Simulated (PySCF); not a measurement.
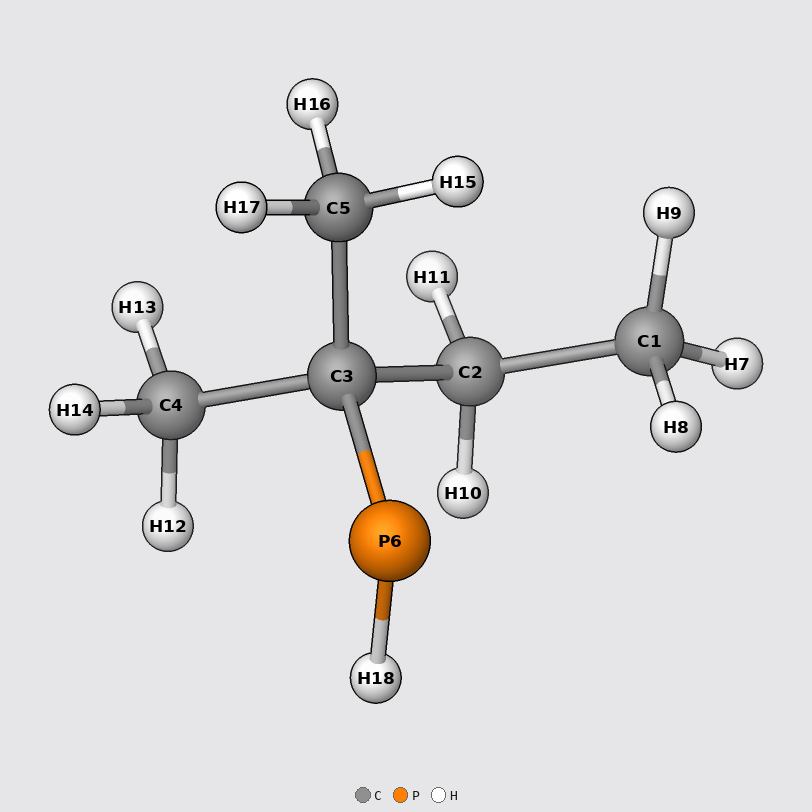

The species has charge −1 and is a spin singlet. Computed geometry: PBE0-D3(BJ)/def2-SVP optimisation. No frequency run is at hand to confirm it as a minimum. Method: B3LYP/pcJ-1 indirect spin-spin coupling, non-relativistic, gas phase (PySCF 2.14.0). Isotopes: 13C, 1H, 31P.

Give the spin–spin coupling constants of these pairs, with the number of bonds between them: C3/P6, P6/H18, C2/P6, C4/P6, C5/P6, C1/P6, P6/H13, P6/H15, P6/H14, P6/H10, P6/H11, P6/H16, P6/H17.

```
   pair  bonds apart  J (Hz)
 C3, P6            1   −69.3
P6, H18            1    93.3
 C2, P6            2    −7.7
 C4, P6            2    −0.8
 C5, P6            2    54.1
 C1, P6            3    13.9
P6, H13            3     3.4
P6, H15            3     8.2
P6, H14            3     0.6
P6, H10            3     0.9
P6, H11            3    −1.2
P6, H16            3    38.0
P6, H17            3     6.5
```

Run time: the B3LYP/pcJ-1 indirect spin-spin coupling run behind this (18 atoms in its input) took 2.2 min of wall time on one thread of Arm Neoverse N1, with a peak memory of 1.3 GiB. The host was shared with other jobs, which can slow a run.
